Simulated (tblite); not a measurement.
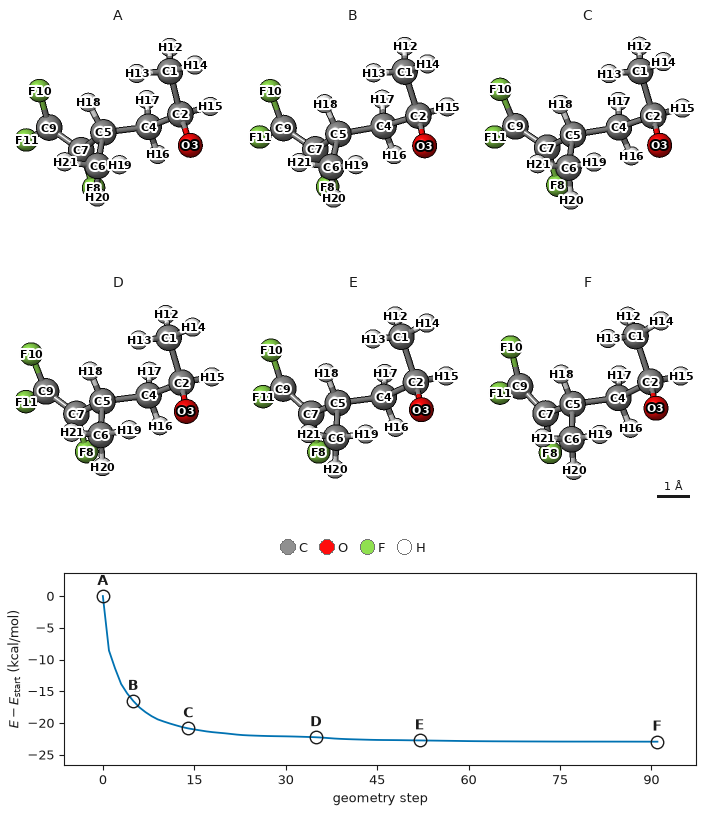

Frames of a relaxation of C$_{7}$H$_{10}$F$_{3}$O (charge −1), marked on the history of the run. Style: ball-and-stick. Shown from a free direction.

The calculation used GFN2-xTB geometry optimisation, gas phase (tblite). 

Q: Describe the path.

A: The energy falls by 22.9 kcal/mol in 91 geometry steps. F11 moves most after the best rigid fit: 0.48 Å. Largest moves by element: F 0.48 Å, H 0.47 Å, O 0.28 Å, C 0.27 Å. Near-neighbour distances that change, for instance: C2–C4 1.485 → 1.606 Å, C2–O3 1.376 → 1.304 Å, C1–H13 1.123 → 1.088 Å, C4–H17 1.128 → 1.095 Å. Bond angles that change, for instance: F10–C9–F11 119.6° → 109.2°, C5–C6–H19 115.9° → 105.8°, C5–C7–C9 116.9° → 126.5°. From step 0 to 5: F10 moves most (0.19 Å), energy −16.5 kcal/mol. From step 5 to 14: F10 moves most (0.19 Å), energy −4.31 kcal/mol. From step 14 to 35: H19 moves most (0.20 Å), energy −1.40 kcal/mol. From step 35 to 52: H atoms move most (0.21 Å), energy −0.50 kcal/mol. From step 52 to 91: F10 moves most (0.18 Å), energy −0.20 kcal/mol.

```
step  E − E(0), kcal/mol
   0                0.00
   1               -8.57
   2              -11.39
   3              -13.85
   4              -15.35
   5              -16.53
   6              -17.54
   7              -18.29
   8              -18.92
   9              -19.43
  10              -19.77
  14              -20.85
  19              -21.53
  23              -21.91
  27              -22.05
  31              -22.12
  36              -22.30
  40              -22.54
  44              -22.65
  48              -22.70
  53              -22.76
  57              -22.81
  61              -22.86
  65              -22.89
  70              -22.91
  74              -22.92
  78              -22.93
  82              -22.93
  87              -22.94
  91              -22.94
```

Run time: the GFN2-xTB geometry optimisation behind this (21 atoms in its input) took 0.46 s (wall time) on 2 threads of AMD EPYC 9R45, with a peak memory of 0.18 GiB. The host was shared with other jobs.
